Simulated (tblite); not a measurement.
# Geometry relaxation of CH7BClSi2 (part 2 of 2)

Continued. System: CH7BClSi2, multiplicity 2. Method: GFN2-xTB geometry optimisation, gas phase (tblite 0.8.0). 

Geometry of the input (Å):
```
Si -0.3392  0.8017  -0.9825
C  -1.8426  -0.2531  -1.0807
Cl -0.6852  2.8858  -0.7471
B  1.1773  0.0509  -0.0116
Si 1.0137  0.0790  1.9417
H  -2.4726  -0.0387  -0.2664
H  -2.3372  -0.0797  -1.9978
H  -1.5562  -1.2635  -1.0182
H  2.2073  0.2842  -0.4486
H  -0.3366  0.0863  2.3027
H  1.6655  -1.0477  2.4844
H  1.6458  1.2979  2.4166
```

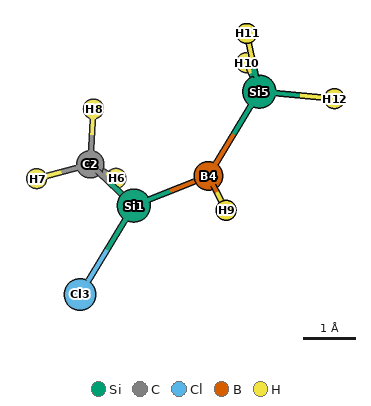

Figure 1. The geometry at step 120 of the log (ball-and-stick view, seen at a tilt; atoms are numbered from 1 in the order of the input).

Trajectory as extended XYZ, continued
```
12
Properties=species:S:1:pos:R:3:forces:R:3 step=72 energy=-406.33327
Si   -0.3079    0.7993   -0.9382   -0.0020   0.0270  -0.0180
C    -2.0096   -0.0646   -0.9090   -0.0060  -0.0060  -0.0060
Cl   -0.3050    1.8410   -2.7217   -0.0160  -0.0170   0.0100
B     1.1303    0.8385    0.2725    0.0170   0.0280   0.0010
Si    1.1537   -0.1055    1.9942   -0.0180   0.0220  -0.0240
H    -2.6356    0.3290   -0.1105    0.0280   0.0050   0.0000
H    -2.5522    0.0574   -1.8444   -0.0080  -0.0110  -0.0030
H    -1.8989   -1.1306   -0.7233    0.0090   0.0120   0.0100
H     2.0801    1.4722   -0.0322   -0.0140  -0.0290   0.0290
H    -0.1718   -0.5631    2.4615   -0.0080  -0.0130  -0.0030
H     1.9767   -1.3323    2.0041    0.0090  -0.0270   0.0060
H     1.6803    0.6620    3.1396    0.0080   0.0090  -0.0010
12
Properties=species:S:1:pos:R:3:forces:R:3 step=78 energy=-406.33535
Si   -0.2974    0.8250   -0.9456    0.0030  -0.0180   0.0020
C    -1.9879   -0.0605   -0.8818    0.0160   0.0020  -0.0030
Cl   -0.3196    1.8181   -2.7500   -0.0100   0.0230  -0.0330
B     1.1403    0.8629    0.2654   -0.0320  -0.0270   0.0260
Si    1.1302   -0.1083    1.9726    0.0320  -0.0080   0.0090
H    -2.6087    0.3418   -0.0841    0.0060   0.0150  -0.0100
H    -2.5418    0.0286   -1.8147   -0.0030  -0.0080   0.0230
H    -1.8566   -1.1187   -0.6690    0.0060   0.0000   0.0000
H     2.1008    1.4847   -0.0190    0.0060   0.0080  -0.0020
H    -0.2032   -0.5731    2.4111   -0.0040   0.0050   0.0000
H     1.9423   -1.3481    1.9735   -0.0150   0.0520   0.0190
H     1.6417    0.6510    3.1341   -0.0060  -0.0450  -0.0300
12
Properties=species:S:1:pos:R:3:forces:R:3 step=84 energy=-406.33664
Si   -0.2875    0.8344   -0.9605    0.0070   0.0020  -0.0090
C    -1.9707   -0.0604   -0.8660    0.0080   0.0040   0.0010
Cl   -0.3342    1.8237   -2.7694   -0.0060  -0.0030   0.0120
B     1.1428    0.8692    0.2601   -0.0070   0.0100  -0.0270
Si    1.1158   -0.1109    1.9594   -0.0140  -0.0170   0.0000
H    -2.5847    0.3543   -0.0698    0.0030   0.0110   0.0030
H    -2.5395    0.0043   -1.7911    0.0050  -0.0050  -0.0060
H    -1.8268   -1.1123   -0.6324   -0.0030  -0.0050   0.0010
H     2.1076    1.4901   -0.0126    0.0000   0.0070  -0.0040
H    -0.2279   -0.5681    2.3744    0.0040  -0.0120   0.0080
H     1.9282   -1.3468    1.9653   -0.0050  -0.0040   0.0050
H     1.6168    0.6256    3.1351    0.0100   0.0120   0.0150
12
Properties=species:S:1:pos:R:3:forces:R:3 step=90 energy=-406.33686
Si   -0.2855    0.8366   -0.9659    0.0020  -0.0010   0.0020
C    -1.9663   -0.0601   -0.8645   -0.0040  -0.0060  -0.0020
Cl   -0.3433    1.8320   -2.7693   -0.0030   0.0030   0.0000
B     1.1426    0.8679    0.2561    0.0120  -0.0030   0.0090
Si    1.1114   -0.1115    1.9586   -0.0040   0.0030  -0.0020
H    -2.5793    0.3577   -0.0689    0.0020   0.0060  -0.0070
H    -2.5358   -0.0009   -1.7896   -0.0030  -0.0010  -0.0020
H    -1.8211   -1.1111   -0.6271   -0.0010  -0.0020   0.0060
H     2.1099    1.4857   -0.0160   -0.0040   0.0020   0.0030
H    -0.2305   -0.5727    2.3764    0.0070   0.0030   0.0010
H     1.9228   -1.3478    1.9693    0.0020  -0.0060  -0.0020
H     1.6152    0.6273    3.1337   -0.0050   0.0010  -0.0070
12
Properties=species:S:1:pos:R:3:forces:R:3 step=96 energy=-406.33697
Si   -0.2825    0.8345   -0.9672   -0.0020   0.0000  -0.0090
C    -1.9637   -0.0613   -0.8638    0.0010   0.0020   0.0010
Cl   -0.3493    1.8357   -2.7675    0.0030   0.0020   0.0030
B     1.1456    0.8664    0.2549   -0.0060   0.0020  -0.0030
Si    1.1104   -0.1134    1.9563    0.0090   0.0030   0.0040
H    -2.5745    0.3646   -0.0709   -0.0090  -0.0030  -0.0030
H    -2.5339   -0.0062   -1.7888    0.0030  -0.0030   0.0000
H    -1.8206   -1.1110   -0.6192   -0.0040   0.0030   0.0060
H     2.1096    1.4897   -0.0147    0.0070   0.0010   0.0040
H    -0.2313   -0.5729    2.3736   -0.0070  -0.0010   0.0000
H     1.9196   -1.3511    1.9689    0.0040  -0.0020   0.0010
H     1.6105    0.6282    3.1312    0.0010  -0.0030  -0.0040
12
Properties=species:S:1:pos:R:3:forces:R:3 step=102 energy=-406.33706
Si   -0.2810    0.8329   -0.9704   -0.0050  -0.0010   0.0160
C    -1.9631   -0.0621   -0.8637    0.0020   0.0030   0.0000
Cl   -0.3520    1.8431   -2.7646    0.0010   0.0020  -0.0050
B     1.1465    0.8651    0.2530   -0.0030  -0.0030  -0.0010
Si    1.1106   -0.1149    1.9547    0.0030  -0.0050  -0.0020
H    -2.5764    0.3681   -0.0747   -0.0010   0.0040  -0.0040
H    -2.5318   -0.0122   -1.7899    0.0050  -0.0060  -0.0020
H    -1.8214   -1.1102   -0.6118    0.0000   0.0020   0.0010
H     2.1112    1.4897   -0.0123   -0.0030  -0.0020  -0.0030
H    -0.2319   -0.5719    2.3735   -0.0020  -0.0040  -0.0040
H     1.9202   -1.3532    1.9707   -0.0040   0.0070   0.0000
H     1.6091    0.6289    3.1282    0.0070   0.0010   0.0030
12
Properties=species:S:1:pos:R:3:forces:R:3 step=108 energy=-406.33728
Si   -0.2830    0.8338   -0.9673    0.0140   0.0200  -0.0140
C    -1.9627   -0.0641   -0.8638   -0.0020  -0.0020   0.0000
Cl   -0.3633    1.8677   -2.7503   -0.0010  -0.0130   0.0160
B     1.1503    0.8572    0.2488    0.0070   0.0050   0.0050
Si    1.1114   -0.1180    1.9526   -0.0130   0.0030   0.0020
H    -2.5865    0.3801   -0.0911   -0.0090   0.0040  -0.0100
H    -2.5182   -0.0341   -1.7986   -0.0060  -0.0020  -0.0020
H    -1.8222   -1.1067   -0.5900    0.0060   0.0010   0.0050
H     2.1171    1.4801   -0.0143   -0.0130  -0.0060  -0.0110
H    -0.2345   -0.5720    2.3677    0.0170   0.0060   0.0030
H     1.9185   -1.3560    1.9801    0.0080  -0.0110  -0.0030
H     1.6131    0.6352    3.1189   -0.0070  -0.0060   0.0100
12
Properties=species:S:1:pos:R:3:forces:R:3 step=114 energy=-406.33874
Si   -0.2900    0.8510   -0.9560   -0.0760  -0.0980   0.0310
C    -1.9688   -0.0611   -0.8675   -0.0150   0.0180  -0.0140
Cl   -0.3854    1.9057   -2.7213    0.0000   0.0180  -0.0160
B     1.1541    0.8476    0.2487   -0.0290   0.0020   0.0020
Si    1.1265   -0.1373    1.9489    0.0780   0.0470  -0.0010
H    -2.6525    0.4493   -0.1903    0.0360  -0.0110  -0.0030
H    -2.4658   -0.1289   -1.8347    0.0470  -0.0120   0.0170
H    -1.8409   -1.0719   -0.4841    0.0170   0.0720  -0.0070
H     2.1110    1.4830   -0.0168    0.0230  -0.0060   0.0000
H    -0.2157   -0.5875    2.3638   -0.0460  -0.0170   0.0300
H     1.9359   -1.3751    1.9929   -0.0060   0.0180  -0.0240
H     1.6317    0.6285    3.1091   -0.0270  -0.0310  -0.0150
12
Properties=species:S:1:pos:R:3:forces:R:3 step=120 energy=-406.34219
Si   -0.3081    0.8617   -0.9460    0.0350  -0.0130  -0.0180
C    -1.9785   -0.0523   -0.8702   -0.0440  -0.0250   0.0070
Cl   -0.3852    1.9298   -2.7065   -0.0160   0.0060   0.0050
B     1.1421    0.8505    0.2509   -0.0060  -0.0080   0.0210
Si    1.1406   -0.1535    1.9410   -0.0090   0.0070   0.0350
H    -2.7096    0.5205   -0.2969    0.0450  -0.0750  -0.0740
H    -2.4041   -0.2428   -1.8579    0.0480   0.0010   0.1390
H    -1.8462   -1.0068   -0.3607   -0.0770   0.0850  -0.0560
H     2.0912    1.4958   -0.0196    0.0270  -0.0080   0.0120
H    -0.2002   -0.6100    2.3727    0.0230  -0.0120  -0.0180
H     1.9589   -1.3880    1.9744   -0.0300   0.0440  -0.0400
H     1.6390    0.5984    3.1114    0.0030  -0.0030  -0.0130
12
Properties=species:S:1:pos:R:3:forces:R:3 step=126 energy=-406.34939
Si   -0.2994    0.8666   -0.9461   -0.0450  -0.0030   0.0500
C    -1.9733   -0.0420   -0.8486   -0.0690  -0.0080   0.0030
Cl   -0.3885    1.9346   -2.7037   -0.0240  -0.0020  -0.0110
B     1.1397    0.8786    0.2635    0.0400   0.0460  -0.0590
Si    1.1379   -0.1598    1.9277   -0.0070   0.0150  -0.0390
H    -2.7604    0.5944   -0.4364    0.1120  -0.0530  -0.1050
H    -2.3070   -0.3975   -1.8240   -0.0130   0.0400   0.0640
H    -1.8903   -0.9050   -0.1920    0.0080   0.0290  -0.0060
H     2.0872    1.5327   -0.0036   -0.0230  -0.0410   0.0430
H    -0.1876   -0.6582    2.3400   -0.0810  -0.0080   0.0150
H     1.9517   -1.3894    1.8947    0.0660  -0.0420  -0.0060
H     1.6300    0.5481    3.1211    0.0360   0.0270   0.0530
12
Properties=species:S:1:pos:R:3:forces:R:3 step=132 energy=-406.35422
Si   -0.3093    0.8627   -0.9316    0.0000   0.0240   0.0110
C    -1.9864   -0.0393   -0.8526   -0.0200   0.0210  -0.0520
Cl   -0.3943    1.9209   -2.7014   -0.0160  -0.0210   0.0310
B     1.1292    0.8903    0.2786    0.0010  -0.0060   0.0270
Si    1.1540   -0.1674    1.9349    0.0070   0.0090  -0.0280
H    -2.7890    0.6383   -0.5596    0.0420  -0.0430  -0.0080
H    -2.2599   -0.4656   -1.8175   -0.0100  -0.0210   0.0450
H    -1.9534   -0.8449   -0.1228   -0.0030   0.0500  -0.0260
H     2.0685    1.5567    0.0249    0.0070  -0.0030  -0.0010
H    -0.1687   -0.6862    2.3457   -0.0030   0.0080   0.0180
H     1.9877   -1.3870    1.8557    0.0100   0.0100   0.0200
H     1.6616    0.5246    3.1385   -0.0150  -0.0290  -0.0360
12
Properties=species:S:1:pos:R:3:forces:R:3 step=138 energy=-406.35705
Si   -0.3169    0.8679   -0.9200   -0.0300  -0.0040   0.0170
C    -1.9930   -0.0375   -0.8705   -0.0190  -0.0040   0.0300
Cl   -0.4320    1.9661   -2.6587    0.0110   0.0150  -0.0230
B     1.1256    0.8818    0.2853    0.0040  -0.0070  -0.0010
Si    1.1645   -0.1723    1.9399   -0.0130  -0.0330  -0.0080
H    -2.8098    0.6577   -0.6790    0.0040  -0.0150  -0.0200
H    -2.2138   -0.5481   -1.8068    0.0080   0.0060   0.0120
H    -2.0054   -0.7785   -0.0755    0.0180   0.0160  -0.0090
H     2.0754    1.5282    0.0222    0.0100   0.0270  -0.0120
H    -0.1509   -0.6986    2.3682    0.0200   0.0050   0.0020
H     2.0151   -1.3792    1.8482   -0.0070  -0.0080   0.0220
H     1.6813    0.5158    3.1394   -0.0070   0.0020  -0.0090
12
Properties=species:S:1:pos:R:3:forces:R:3 step=144 energy=-406.35848
Si   -0.3245    0.8896   -0.9128    0.0160   0.0060  -0.0160
C    -1.9902   -0.0347   -0.8629   -0.0100  -0.0010   0.0420
Cl   -0.4541    1.9966   -2.6491    0.0100  -0.0050   0.0170
B     1.1351    0.8787    0.2744    0.0070  -0.0060  -0.0050
Si    1.1625   -0.1817    1.9280   -0.0050   0.0100   0.0070
H    -2.8241    0.6526   -0.7186    0.0250  -0.0350  -0.0090
H    -2.1799   -0.5867   -1.7824    0.0060   0.0100   0.0140
H    -2.0023   -0.7454   -0.0397   -0.0080   0.0350  -0.0260
H     2.0943    1.5151    0.0090   -0.0500  -0.0070   0.0010
H    -0.1539   -0.7023    2.3581    0.0000   0.0040  -0.0150
H     2.0085   -1.3917    1.8599    0.0080  -0.0160   0.0010
H     1.6686    0.5129    3.1287    0.0010   0.0050  -0.0110
12
Properties=species:S:1:pos:R:3:forces:R:3 step=150 energy=-406.35953
Si   -0.3251    0.9009   -0.9074    0.0010  -0.0060  -0.0130
C    -1.9845   -0.0311   -0.8498   -0.0330  -0.0110  -0.0250
Cl   -0.4627    2.0125   -2.6363    0.0030   0.0100  -0.0110
B     1.1393    0.8770    0.2706   -0.0090   0.0110   0.0030
Si    1.1628   -0.1941    1.9146    0.0060   0.0040   0.0130
H    -2.8301    0.6527   -0.7824    0.0160  -0.0130   0.0100
H    -2.1364   -0.6410   -1.7406    0.0090   0.0070   0.0450
H    -2.0194   -0.6881    0.0153   -0.0040   0.0140  -0.0250
H     2.0887    1.5262    0.0118    0.0070   0.0070  -0.0040
H    -0.1600   -0.7075    2.3319   -0.0010  -0.0200  -0.0070
H     2.0109   -1.4033    1.8442   -0.0100  -0.0050   0.0120
H     1.6564    0.4990    3.1207    0.0150   0.0010   0.0030
12
Properties=species:S:1:pos:R:3:forces:R:3 step=156 energy=-406.36008
Si   -0.3240    0.9045   -0.9125   -0.0050   0.0010   0.0030
C    -1.9843   -0.0264   -0.8448   -0.0110   0.0110  -0.0050
Cl   -0.4514    2.0018   -2.6520   -0.0020  -0.0020   0.0020
B     1.1315    0.8911    0.2776   -0.0040  -0.0100  -0.0080
Si    1.1613   -0.1987    1.9106    0.0060  -0.0080  -0.0060
H    -2.8321    0.6569   -0.8088    0.0180  -0.0150  -0.0060
H    -2.1225   -0.6697   -1.7123   -0.0080   0.0030  -0.0020
H    -2.0273   -0.6537    0.0408    0.0000   0.0030   0.0050
H     2.0769    1.5483    0.0240    0.0080   0.0070   0.0050
H    -0.1593   -0.7259    2.3206    0.0100  -0.0040  -0.0020
H     2.0120   -1.4067    1.8279   -0.0150   0.0120   0.0040
H     1.6592    0.4818    3.1216    0.0040   0.0020   0.0100
12
Properties=species:S:1:pos:R:3:forces:R:3 step=160 energy=-406.36021
Si   -0.3265    0.9020   -0.9105   -0.0010   0.0010   0.0010
C    -1.9887   -0.0257   -0.8501    0.0010  -0.0050  -0.0020
Cl   -0.4511    2.0032   -2.6478    0.0010   0.0010  -0.0020
B     1.1285    0.8895    0.2802    0.0030   0.0000  -0.0020
Si    1.1666   -0.2004    1.9131   -0.0020   0.0040  -0.0010
H    -2.8346    0.6596   -0.8323   -0.0020   0.0010   0.0040
H    -2.1205   -0.6785   -1.7114    0.0020  -0.0010  -0.0030
H    -2.0422   -0.6424    0.0425   -0.0030   0.0030   0.0020
H     2.0708    1.5535    0.0300   -0.0010  -0.0010   0.0010
H    -0.1496   -0.7331    2.3288    0.0030   0.0010  -0.0010
H     2.0179   -1.4063    1.8284    0.0010  -0.0020   0.0000
H     1.6694    0.4819    3.1217   -0.0020  -0.0010   0.0030
```

Summary

```json
{"quantity": "outcome", "value": "converged"}
{"quantity": "total energy", "value": "−406.3602 eV"}
{"quantity": "hardware", "value": "1 CPU thread, shared host"}
{"quantity": "wall time", "value": "3.5 s"}
{"quantity": "peak memory", "value": "0.17 GiB"}
```

Hardware: one thread of Arm Neoverse V1. The machine was shared with other jobs.
